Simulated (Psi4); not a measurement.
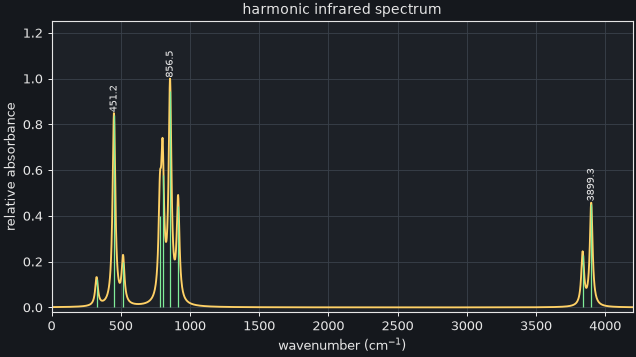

Unscaled harmonic wavenumbers and double-harmonic intensities, PBE0/def2-TZVP (dispersion D4) with Psi4, at a geometry relaxed at this level, isolated molecule. Modes within 2 cm⁻¹ of each other count as one line, with their intensities summed. Lorentzian lines of 24 cm⁻¹ full width. Close modes add up in the curve.

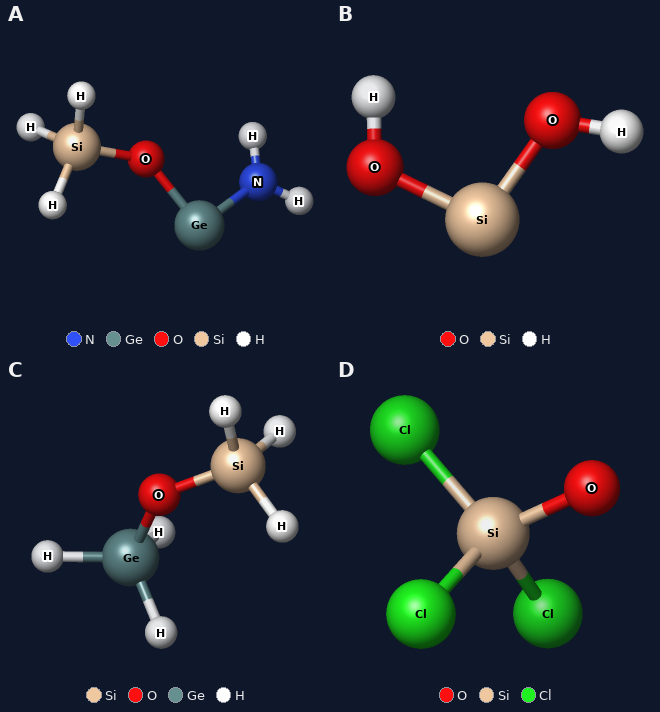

Whose IR spectrum is this? The candidates are drawn in the second picture. Charge and spin: A neutral singlet; B neutral singlet; C neutral singlet; D neutral doublet.

Structure B, SiH₂O₂, SMILES O[Si]O. It has its most intense lines at 856.5, 451.2 and 802.8 cm⁻¹.

Caveats: closed-shell singlet; other spin states weren't compared here.

Cost: 3 of the runs behind this (Psi4; inputs of 5 to 9 atoms) needed 1.9 to 8.4 min of wall time each, on one thread of Intel Xeon 6975P-C (Granite Rapids). The hosts were shared, so the times are rough.
